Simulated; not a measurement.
# F2Si···NH3: what the fields show

The calculation's input:

```
crystal:
  periodic: [false, false, false]
  atoms:
    - { symbol: Si, position_ang: [0.0, 0.0, 0.0] }
    - { symbol: "N", position_ang: [1.1383, 0.0, 1.6687] }
    - { symbol: H, position_ang: [0.2613, -0.2713, 2.1987] }
    - { symbol: H, position_ang: [2.0153, 0.2713, 2.1987] }
    - { symbol: H, position_ang: [1.6341, 0.0, 0.2923] }
    - { symbol: F, position_ang: [-0.7489, 1.2974, -0.5295] }
    - { symbol: F, position_ang: [-0.7489, -1.2974, -0.5295] }
basis:
  gaussian: { orbitals: def2-SVP }
hamiltonian:
  xc: hf
relax:
  f_tol: 0.15
  max_steps: 25
  restrain:
    - { distance: [1, 4], at: 1.06, k: 30.0 }
    - { distance: [0, 1], at: 3.02, k: 30.0 }
    - { distance: [0, 4], at: 2.66, k: 30.0 }
output:
  orbitals: {}
```

Run with:

```sh
dft run input.yaml --threads 1 --pin off --max-ram 2048MiB --backend cpu --events-out ev --progress --plain --runs-dir out
```

The fields are those of the run's last geometry, not of the input's.

Not at a stationary point (largest force 1.1 eV/Å).

Method: RHF/def2-SVP.

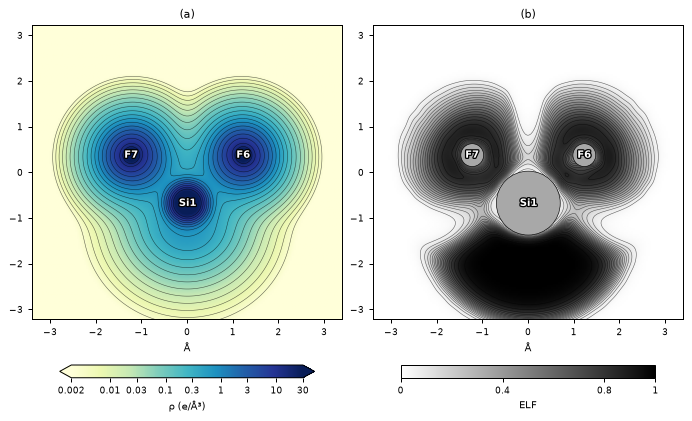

Figure 1. (a) total electron density; (b) electron localisation function on the plane of atoms F6, Si1 and F7. Grey discs cover the atomic cores in the ELF map.

> What does the map show?

The section cuts through Si and F sites. Si–F (1.61 Å): the density is about 1 e/Å³ at the midpoint; the ELF peaks at about 0.85 in the valence shell of F, 0.6 Å from its nucleus, and is about 0.40 at the midpoint. The ELF also peaks beside Si1, F7 and F6, away from the bonds: lone-pair regions.

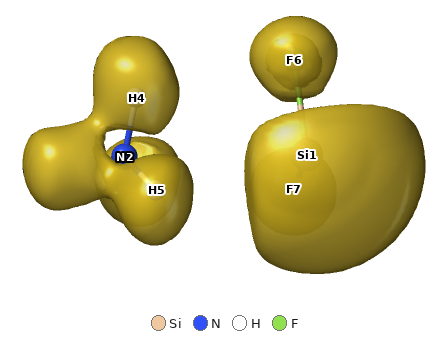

Figure 2. Isosurface of the electron localisation function at 0.8 (yellow), seen at a tilt. Core shells and regions of very low density are left out.

> Where are the electrons localised?

The ELF exceeds this value in one lobe on Si, pointing away from the bonds (lone pairs), two regions wrapped around F (its lone pairs, merged into a ring or cap) and one joined region spread over several atoms (H, N), in which their bonds and any lone pairs are merged. Profiles from the grid: Si1···N2 (3.02 Å): the ELF is about 0.10 at the midpoint.

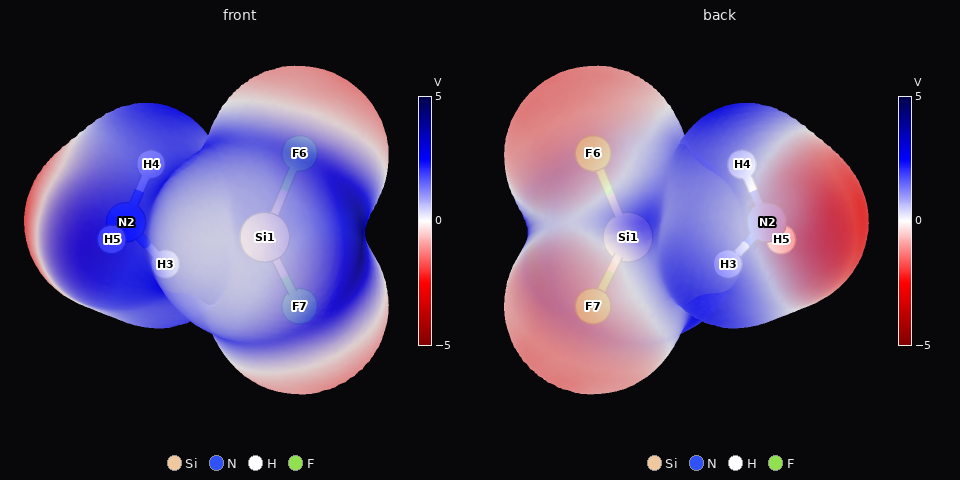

Figure 3. The molecular electrostatic potential painted on the density surface at 0.004 e/bohr³, seen from the front and from behind; red is negative and blue positive.

> Describe the electrostatic potential map.

The most negative region (about −2.1 V, or −48 kcal/mol for a unit charge) lies over N2, the most positive (about +4.1 V, or +95 kcal/mol for a unit charge) over Si1. N2 is a likely acceptor of a hydrogen bond.

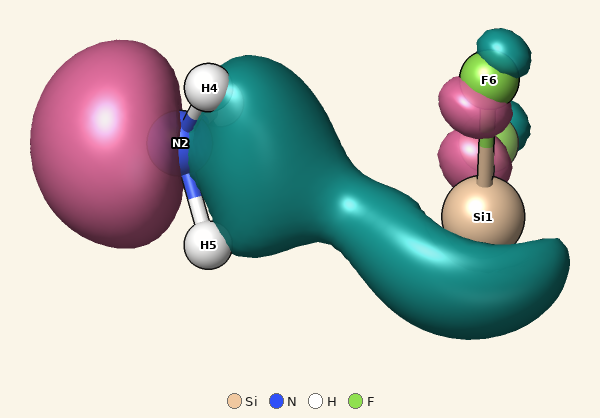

Figure 4. The HOMO−1 at ±0.15 Å⁻³ᐟ² (teal and pink are the two phases), seen from one side.

> Where does this orbital lie, and at what energy?

Its weight (Hirshfeld) is mainly on N2 (about 60 %) and Si1 (about 20 %). Its energy is −12.26 eV.

Run time: a run of the calculation behind this (7 atoms in its input) took 18 s (wall time) on one thread of Arm Neoverse V1, with a peak memory of 0.15 GiB. The host was shared with other jobs. The program was a development build.
